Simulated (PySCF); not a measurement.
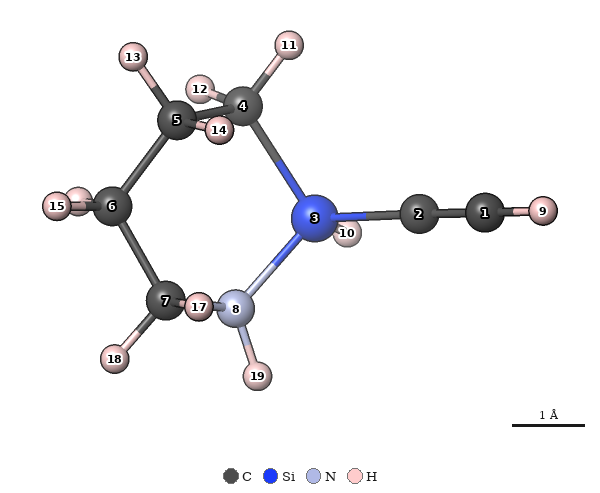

The structure as given in the input (ball-and-stick view, seen at a tilt; atoms are numbered from 1 in the order of the input).

## C₆H₁₁NSi: NMR shielding calculation

The run: NMR shielding calculation of C₆H₁₁NSi. Method and program: GIAO PBE0/pcSseg-1 NMR shielding, non-relativistic, gas phase (PySCF 2.14.0).

The geometry comes from this level: GFN2-xTB. Figures and captions count atoms from 1; the log counts them from 0 in places.

Input file:
```
{"job": {"xc": "PBE0", "basis": "pcSseg-1", "kind": "nmr", "pop": false}, "charge": 0, "multiplicity": 1}
C      3.473420     0.024362     0.807316
C      2.503683     0.084085     0.098204
Si     0.966182     0.126417    -0.954835
C     -0.140371     1.508122    -0.269246
C     -0.962890     0.983507     0.903490
C     -1.787232    -0.237221     0.503741
C     -0.932358    -1.478099     0.265469
N     -0.019661    -1.278997    -0.842292
H      4.328466    -0.017005     1.420295
H      1.341374     0.258286    -2.364350
H      0.451862     2.365030     0.052734
H     -0.818309     1.868241    -1.044149
H     -1.636435     1.766493     1.265440
H     -0.297301     0.714843     1.728106
H     -2.510894    -0.466951     1.289515
H     -2.338130    -0.011466    -0.411730
H     -0.392969    -1.727876     1.192376
H     -1.589248    -2.322081     0.027137
H      0.351008    -2.150440    -1.188663
```

The first line tells a small driver script what to run in PySCF; the rest is the geometry in Å.

Machine: 1 CPU thread, shared host.

Launch command:
```bash
OMP_NUM_THREADS=1 python <driver script> task.json out
```

The program's output:
```
coarse grid: 16024 points
cycle   1  E = -578.8298131859  dE =  9.274e-01  |g| = 5.611e-01  |ddm| = 3.971e+00
cycle   2  E = -578.7989111256  dE =  3.090e-02  |g| = 6.737e-01  |ddm| = 1.201e+00
cycle   3  E = -578.9052105905  dE = -1.063e-01  |g| = 1.239e-01  |ddm| = 6.677e-01
cycle   4  E = -578.9081657754  dE = -2.955e-03  |g| = 5.788e-02  |ddm| = 1.281e-01
cycle   5  E = -578.9089300170  dE = -7.642e-04  |g| = 2.019e-02  |ddm| = 5.055e-02
cycle   6  E = -578.9090269145  dE = -9.690e-05  |g| = 3.994e-03  |ddm| = 1.954e-02
cycle   7  E = -578.9090303868  dE = -3.472e-06  |g| = 1.074e-03  |ddm| = 4.415e-03
final grid: 149264 points
cycle   8  E = -578.9571111977  dE = -4.036e-05  |g| = 9.163e-03  |ddm| = 3.449e-02
cycle   9  E = -578.9570990811  dE =  1.212e-05  |g| = 1.160e-02  |ddm| = 1.818e-02
cycle  10  E = -578.9571326405  dE = -3.356e-05  |g| = 8.828e-04  |ddm| = 1.024e-02
cycle  11  E = -578.9571327890  dE = -1.485e-07  |g| = 3.945e-04  |ddm| = 1.089e-03
cycle  12  E = -578.9571328207  dE = -3.173e-08  |g| = 1.561e-04  |ddm| = 3.869e-04
cycle  13  E = -578.9571328263  dE = -5.552e-09  |g| = 5.572e-05  |ddm| = 1.434e-04
cycle  14  E = -578.9571328270  dE = -6.962e-10  |g| = 1.221e-05  |ddm| = 4.966e-05
```

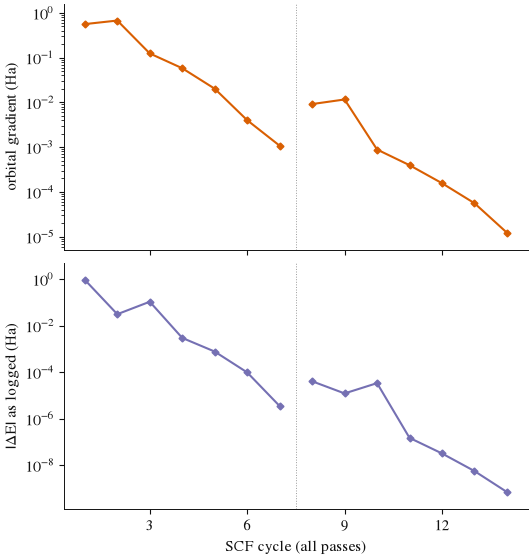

Convergence of the self-consistent field: orbital gradient and size of the energy change against the SCF cycle. The dotted line marks the change from a coarse to the final integration grid. The first 7 cycles use a coarse grid, the final grid takes over at cycle 8, and the field converges after 14 cycles in all.

```
converged SCF energy = -578.9571328270

GIAO shielding tensors (ppm)
atom      isotropic    diamagn.    paramagn.     s11        s22        s33       span
  0 C       86.825     261.195    -174.370      2.934     10.369    247.171    244.237
  1 C       94.957     261.370    -166.413     -7.282      1.991    290.161    297.443
  2 Si     399.516     879.457    -479.941    373.434    384.279    440.835     67.401
  3 C      172.731     252.505     -79.774    162.625    170.901    184.668     22.044
  4 C      160.832     247.145     -86.313    151.156    161.191    170.150     18.994
  5 C      152.829     247.079     -94.250    147.112    152.344    159.031     11.919
  6 C      140.220     243.259    -103.039    129.499    138.218    152.944     23.445
  7 N      230.981     321.815     -90.834    204.118    229.814    259.010     54.892
  8 H       29.868      33.280      -3.412     24.749     24.923     39.932     15.183
  9 H       26.962      27.744      -0.782     22.845     25.246     32.796      9.952
 10 H       30.878      30.440       0.438     27.203     27.556     37.875     10.672
 11 H       30.817      30.875      -0.059     26.783     28.538     37.128     10.345
 12 H       29.543      29.931      -0.388     23.984     27.782     36.861     12.877
 13 H       30.016      31.644      -1.627     26.923     28.620     34.506      7.583
 14 H       30.051      29.525       0.526     25.077     28.052     37.024     11.947
 15 H       30.236      30.405      -0.169     26.691     28.502     35.514      8.823
 16 H       28.404      30.086      -1.683     24.026     27.264     33.922      9.896
 17 H       28.600      28.549       0.052     23.240     27.508     35.053     11.812
 18 H       31.184      31.240      -0.057     22.633     28.596     42.322     19.689
```

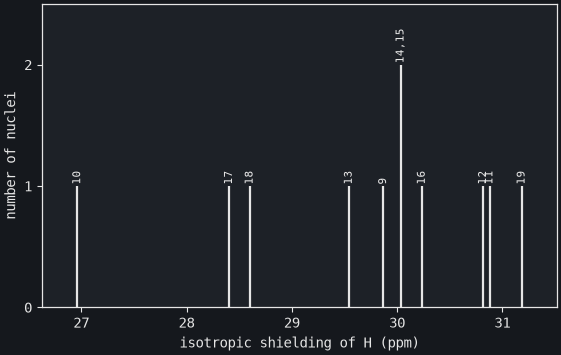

Isotropic shieldings of the hydrogen nuclei in this fixed geometry, labelled by atom number; shielding grows to the right, so chemical shift grows to the left. The least shielded is H10 (27.0 ppm), the most shielded H19 (31.2 ppm).

Key numbers:

- outcome: converged
- total energy: −578.957133 hartree
- HOMO: −6.78 eV
- LUMO: 0.17 eV
- dipole moment: 1.05 D
- isotropic shielding, C: 86.8 to 172.7 ppm
- isotropic shielding, Si: 399.5 ppm
- isotropic shielding, N: 231.0 ppm
- isotropic shielding, H: 27.0 to 31.2 ppm
- wall time: 26 s
- peak memory: 0.93 GiB

Hardware used: one thread of AMD EPYC 7B13. The machine was shared with other jobs.
